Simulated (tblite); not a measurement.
## Run report: C5H11Al, relaxed scan

C5H11Al, computed with GFN2-xTB relaxed scan under a harmonic restraint, gas phase (tblite 0.8.0).

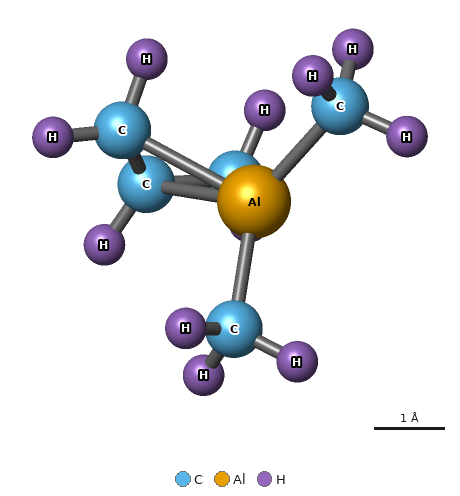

*The structure (ball-and-stick view, seen at a tilt). Sticks mark near contacts.*

Bond lengths as drawn: Al–C 1.98 to 2.25 Å, C–C 1.40 to 1.41 Å and C–H 1.08 to 1.10 Å.

Input file:
```
{"job": {"xc": "GFN2-xTB", "basis": "xTB", "coordinate": [["d", [3, 2], 1], ["d", [3, 0], -1]], "kind": "drive"}, "charge": 0, "multiplicity": 1}
C      1.468718    -0.256547     0.863387
C      1.578096    -0.697452    -0.461934
C      0.576444    -1.494441    -1.054363
Al    -0.436965     0.261728    -0.154632
C     -1.910098    -0.382815     1.003807
C     -0.320272     1.974133    -1.153203
H      1.085081    -0.968724     1.590543
H      2.269329     0.354952     1.257287
H      2.258792    -0.160398    -1.115469
H      0.733569    -1.819526    -2.074763
H      0.168109    -2.286228    -0.428493
H     -2.885088    -0.166860     0.559405
H     -1.891637     0.135293     1.966871
H     -1.873541    -1.454742     1.215504
H      0.386663     1.935091    -1.988651
H      0.024312     2.777687    -0.494211
H     -1.283116     2.299988    -1.556426
```

The first line tells a small driver script what to run in tblite; the rest is the geometry in Å.

Command:
```bash
OMP_NUM_THREADS=1 python <driver script> task.json out
```

Output:
```
point  coordinate     E/eV
  0     -0.172     -470.52530
  1     -0.330     -470.56960
  2     -0.484     -470.61265
  3     -0.636     -470.64596
  4     -0.789     -470.67510
  5     -0.940     -470.68844
  6     -1.097     -470.70233
  7     -1.253     -470.71211
```

Summary:

```csv
quantity,value
outcome,converged
hardware,"1 CPU thread, shared host"
wall time,0.98 s
peak memory,0.19 GiB
```

Hardware: one thread of Arm Neoverse V2. The machine was shared with other jobs.
